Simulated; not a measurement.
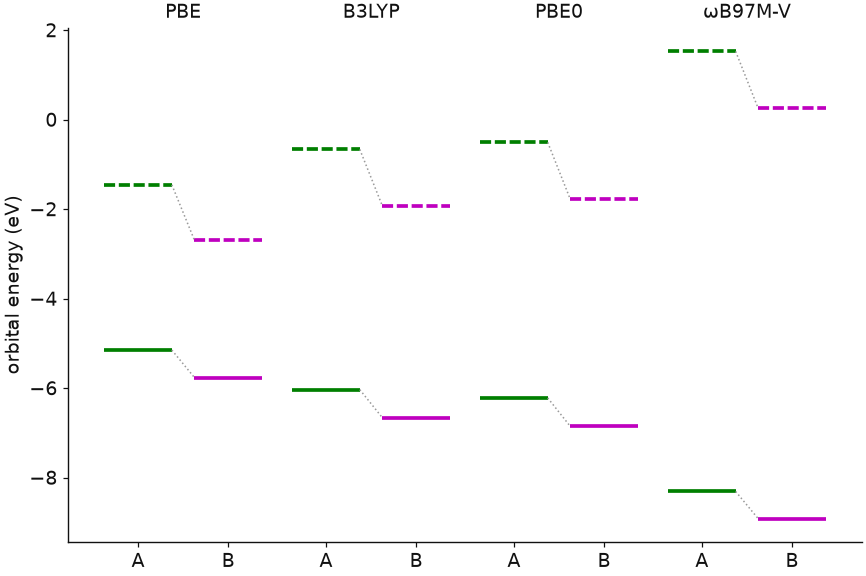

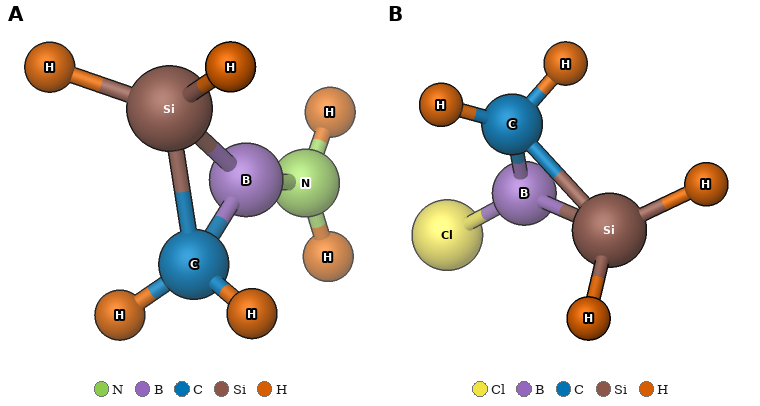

One change: A, CH₆BNSi (SMILES NB1C[SiH2]1), becomes B, CH₄BClSi (SMILES ClB1C[SiH2]1). NH₂ on B is replaced by Cl. HOMO (solid) and LUMO (dashed) computed in def2-TZVPP at PBE0-D4/def2-TZVP geometries, both minima by their frequencies, gas phase. Empty levels above zero depend strongly on the basis.

> What does the change do to HOMO and LUMO?

PBE: the HOMO falls by 0.61 eV, the LUMO falls by 1.23 eV, and the separation goes from 3.69 to 3.07 eV. B3LYP: the HOMO falls by 0.63 eV, the LUMO falls by 1.26 eV, and the separation goes from 5.37 to 4.73 eV. PBE0: the HOMO falls by 0.63 eV, the LUMO falls by 1.27 eV, and the separation goes from 5.71 to 5.08 eV. ωB97M-V: the HOMO falls by 0.61 eV, the LUMO falls by 1.28 eV, and the separation goes from 9.84 to 9.17 eV.

> Do the functionals agree on the effect?

They agree on the direction for both levels; the HOMO shift lies between −0.63 and −0.61 eV and the LUMO shift between −1.28 and −1.23 eV, while the separations themselves differ by up to 6.1 eV between functionals.
